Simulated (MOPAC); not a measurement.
**C6H5NO (nitrosobenzene): AM1**

Aim: the vertical ionisation energy of C6H5NO (nitrosobenzene) at AM1, from 2 runs. 

The results are computed with MOPAC 23.2.5.

11 further runs of the same task are left out: 11 set aside as unsound or not needed.

**1. Starting point**

The species is C6H5NO (13 atoms), meant as a singlet with charge 0. SMILES: `O=Nc1ccccc1`. Geometry: optimised at AM1. This is one conformer, not always the lowest.

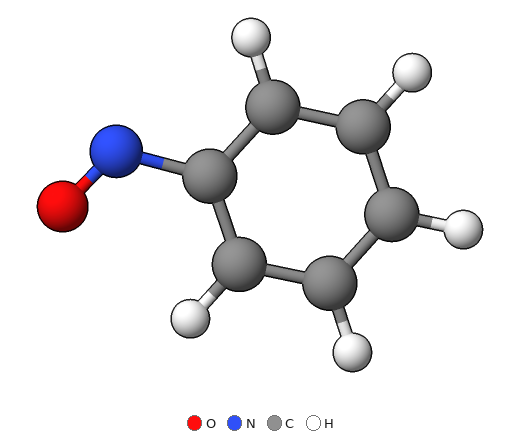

The structure, seen from a chosen angle (oxygen red, nitrogen blue, carbon grey, hydrogen white).

**2. Vibrational wavenumbers at AM1**

The input, c6h5no.mop:

```
AM1 FORCE THERMO(200,600,200) THREADS=1 AUX(PRECISION=6)
nitrosobenzene

O 0.470035 1 -1.948541 1 2.597711 1
N -0.130327 1 -0.986976 1 2.357670 1
C -0.061484 1 -0.421980 1 1.016495 1
C -0.798536 1 0.752342 1 0.768914 1
C -0.769597 1 1.338132 1 -0.494513 1
C -0.014778 1 0.768903 1 -1.519716 1
C 0.716907 1 -0.395544 1 -1.283462 1
C 0.696498 1 -0.989852 1 -0.025540 1
H -1.399442 1 1.211662 1 1.570353 1
H -1.347331 1 2.255645 1 -0.682324 1
H 0.003910 1 1.237624 1 -2.515252 1
H 1.311115 1 -0.845571 1 -2.092729 1
H 1.274391 1 -1.909950 1 0.161157 1
```

Command:

```console
$ mopac c6h5no.mop
```

c6h5no.out:

```text
MOPAC v23.2.5
AM1 CALCULATION RESULTS
[...]
           Empirical Formula: C6 H5 N O  =    13 atoms
      MOLECULAR POINT GROUP   :   Cs
[...]
 DIPOLE           X         Y         Z       TOTAL
 POINT-CHG.     1.989     1.174    -0.000     2.309
 HYBRID        -0.233     0.943     0.001     0.972
 SUM            1.756     2.117     0.001     2.751
          GRADIENT NORM =   0.16752
[...]
          ZERO POINT ENERGY      63.334 KCAL/MOL
[...]
 FREQUENCY            97.47         C  3 -- C  8         +14.0% (165.0%)      0.0%
[...]
 FREQUENCY           206.87         C  5 -- C  6         +13.9% (113.4%)      0.0%
[...]
 FREQUENCY          3174.50         C  4 -- H  9         +79.3% ( 90.2%)    100.0%
[...]
 FREQUENCY          3181.10         C  6 -- H 11         +66.4% ( 82.5%)    100.0%
[...]
 FREQUENCY          3187.55         C  7 -- H 12         +46.3% ( 68.8%)    100.0%
[...]
 FREQUENCY          3196.19         C  7 -- H 12         +31.3% ( 56.6%)    100.0%
[...]
   TEMP. (K)   PARTITION FUNCTION   H.O.F.    ENTHALPY  HEAT CAPACITY ENTROPY
                                   KCAL/MOL   CAL/MOLE    CAL/K/MOL  CAL/K/MOL
 298.00  VIB.     0.1067D+02                  2107.5852    16.6494    11.7776
         ROT.     0.2682D+06                   888.2803     2.9808    27.8198
         INT.     0.2863D+07                  2995.8655    19.6302    39.5974
         TRA.     0.1072D+28                  1480.4672     4.9680    39.9206
         TOT.                       30.287    4476.3327    24.5982    79.5180
 200.00  VIB.     0.3573D+01                   818.8481     9.7594     6.6248
         ROT.     0.1475D+06                   596.1613     2.9808    26.6312
[...]
           FORCE CONSTANT IN CARTESIAN COORDINATES (Millidynes/A)
    ATOM   CHEMICAL       X               Y               Z
   NUMBER   SYMBOL  FORCE CONSTANT  FORCE CONSTANT  FORCE CONSTANT
      1       O       21.128626        1.347716        0.044797
      2       N       21.366955        6.720027        0.264082
      3       C       12.791820       12.197127        2.240794
      4       C       11.969003       12.344037        2.401255
      5       C       12.143065       12.192863        2.332534
      6       C       12.186338       12.197312        2.394237
      7       C       12.159361       12.208660        2.334026
      8       C       12.036579       12.330765        2.396331
      9       H        2.003182        4.507823        0.380431
     10       H        5.628857        0.873095        0.375003
[...]
 * JOB ENDED NORMALLY *
[...]
```

Wall time 0.42 s (1 thread of Arm Neoverse N1, shared host).

**3. The doublet cation: the energy at AM1**

The input, job.mop:

```
AM1 DISP UHF CHARGE=1 1SCF THREADS=1 AUX(PRECISION=6)
C6H5NO, AM1

O      0.470035 1    -1.948541 1     2.597711 1
N     -0.130327 1    -0.986976 1     2.357670 1
C     -0.061484 1    -0.421980 1     1.016495 1
C     -0.798536 1     0.752342 1     0.768914 1
C     -0.769597 1     1.338132 1    -0.494513 1
C     -0.014778 1     0.768903 1    -1.519716 1
C      0.716907 1    -0.395544 1    -1.283462 1
C      0.696498 1    -0.989852 1    -0.025540 1
H     -1.399442 1     1.211662 1     1.570353 1
H     -1.347331 1     2.255645 1    -0.682324 1
H      0.003910 1     1.237624 1    -2.515252 1
H      1.311115 1    -0.845571 1    -2.092729 1
H      1.274391 1    -1.909950 1     0.161157 1
```

Command:

```console
$ mopac job.mop
```

job.out, cut to the lines that bear on the results:

```text
MOPAC v23.2.5
AM1 CALCULATION RESULTS
[...]
           Empirical Formula: C6 H5 N O  =    13 atoms
      MOLECULAR POINT GROUP   :   Cs
[...]
     SCF FIELD WAS ACHIEVED
[...]
                              SUM =        251.55000 KCAL/MOL = FINAL HEAT OF FORMATION
          TOTAL ENERGY            =      -1352.71852 EV
          ELECTRONIC ENERGY       =      -5246.99920 EV
          CORE-CORE REPULSION     =       3894.28068 EV
          COSMO AREA              =        138.92 SQUARE ANGSTROMS
          COSMO VOLUME            =        129.96 CUBIC ANGSTROMS
          IONIZATION POTENTIAL    =         15.010301 EV
          ALPHA SOMO LUMO (EV)    =        -15.010 -6.534
          BETA  SOMO LUMO (EV)    =        -15.022 -9.082
          NO. OF ALPHA ELECTRONS  =         20
          NO. OF BETA  ELECTRONS  =         19
          MOLECULAR WEIGHT        =        107.1116         POINT GROUP:  Cs
[...]
                             CARTESIAN COORDINATES
   1    O        0.470035000    -1.948541000     2.597711000
[...]
              NET ATOMIC CHARGES AND DIPOLE CONTRIBUTIONS
  ATOM NO.   TYPE          CHARGE      No. of ELECS.   s-Pop       p-Pop
    1          O          -0.102200        6.1022     1.92457     4.17763
    2          N           0.259842        4.7402     1.78453     2.95563
    3          C          -0.252579        4.2526     1.26137     2.99121
    4          C           0.100973        3.8990     1.24405     2.65498
    5          C           0.023128        3.9769     1.24354     2.73333
    6          C          -0.157884        4.1579     1.23258     2.92530
    7          C           0.037739        3.9623     1.24306     2.71920
    8          C           0.053941        3.9461     1.24812     2.69794
    9          H           0.212131        0.7879     0.78787
   10          H           0.204998        0.7950     0.79500
   11          H           0.205607        0.7944     0.79439
   12          H           0.204279        0.7957     0.79572
[...]
 DIPOLE           X         Y         Z       TOTAL
 POINT-CHG.    -0.770     3.124    -4.137     5.240
 HYBRID         0.445    -0.204    -0.861     0.990
 SUM           -0.325     2.920    -4.997     5.797
[...]
                    (S**2)  =    0.828625
[...]
 * JOB ENDED NORMALLY *
[...]
```

Wall time 0.06 s (1 thread of Arm Neoverse N1, shared host).

**4. What came out**

At AM1:

```
                                          quantity           value
                     run 2, AM1: heat of formation   30.3 kcal/mol
            run 2, AM1: lowest harmonic wavenumber         97 cm⁻¹
           run 2, AM1: highest harmonic wavenumber       3196 cm⁻¹
                     run 2, AM1: zero-point energy    265.0 kJ/mol
                      doublet cation: total energy    -49.71149 Eh
        doublet cation: HOMO energy (over α and β)       -15.01 eV
        doublet cation: LUMO energy (over α and β)        -9.08 eV
                 doublet cation: heat of formation  251.6 kcal/mol
                              doublet cation: ⟨S²⟩           0.829
vertical ionisation energy (to the doublet cation)        9.595 eV
```

What this shows: Removing an electron at fixed nuclei costs 9.59 eV (221 kcal/mol). All 33 modes (run 2, AM1) are real, so the shape is a minimum at this level.
